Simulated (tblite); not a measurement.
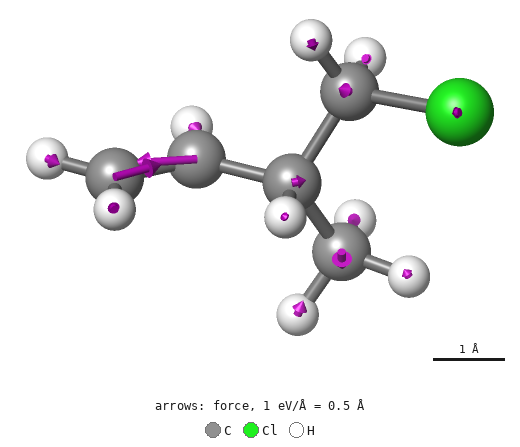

Starting geometry of C5H9Cl with the computed forces as purple arrows. A ball-and-stick model, seen from a free direction.

These are results of GFN2-xTB geometry optimisation, gas phase in tblite, not measurements. 

Question: What follows when this structure is relaxed?

Answer: It isn't relaxed: the largest force vector, on a C atom, is 1.90 eV/Å. The final displacements have little in common with the starting forces (cosine between the two patterns 0.26). Over 45 geometry steps the energy falls by 1.80 kcal/mol. The atom that moves furthest after the best rigid fit is an H atom (0.11 Å). Largest moves by element: H 0.11 Å, Cl 0.05 Å, C 0.03 Å. Some distances before and after: C–C 1.352 → 1.319 Å, C–C 1.541 → 1.528 Å, C–H 1.095 → 1.082 Å, C–Cl 1.793 → 1.783 Å. Among the angles between lasting bonds that change: C–C–H 118.1° → 115.0°, C–C–H 117.6° → 120.5°, C–C–H 112.8° → 110.3°. Cost: 0.37 s on 1 thread of Arm Neoverse N1, with other jobs on the host.
